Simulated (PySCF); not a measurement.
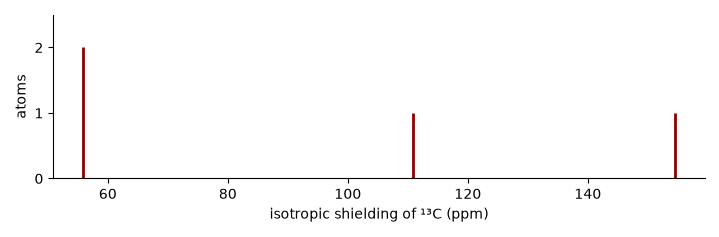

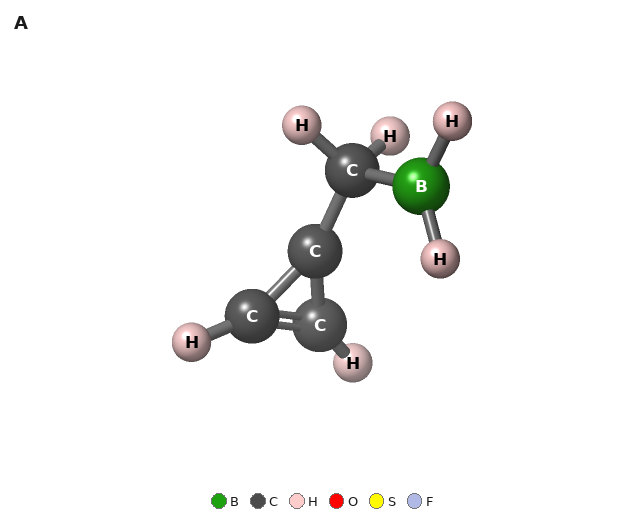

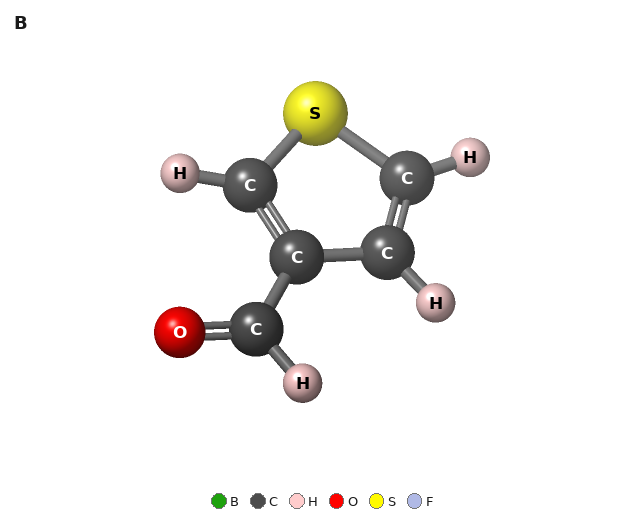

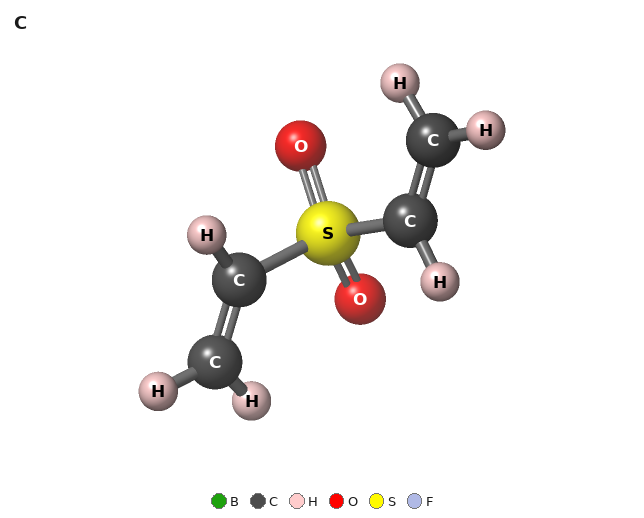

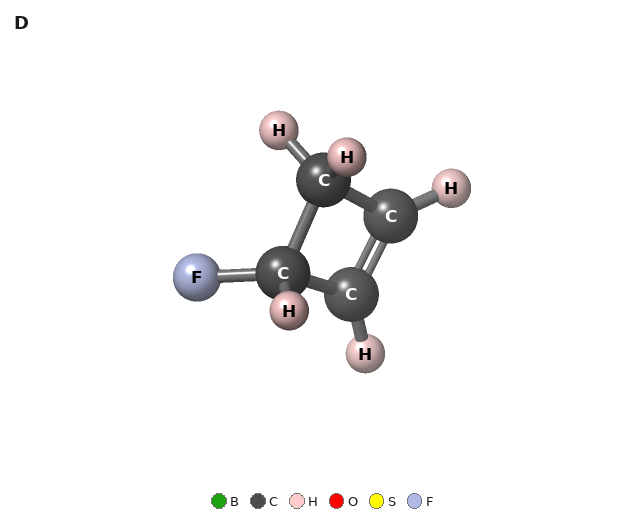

The sticks are computed shieldings of one of the molecules, for one fixed geometry (PBE0-D3(BJ)/def2-SVP) with near-equal lines merged to their mean. Low shielding means a high chemical shift. Method: GIAO PBE0/aug-cc-pVDZ NMR shielding, non-relativistic, gas phase (PySCF 2.14.0).

**Which molecule gives this pattern?**

D, `F[C@H]1C=CC1`. Its 4 C atoms give lines at 55.8 (2 atoms), 110.8, 154.5 ppm.

Timing: 4 timed runs behind this (PBE0/aug-cc-pVDZ NMR shielding; inputs of 10 to 13 atoms) needed 11 to 22 s of wall time each, on one thread (processor not recorded).
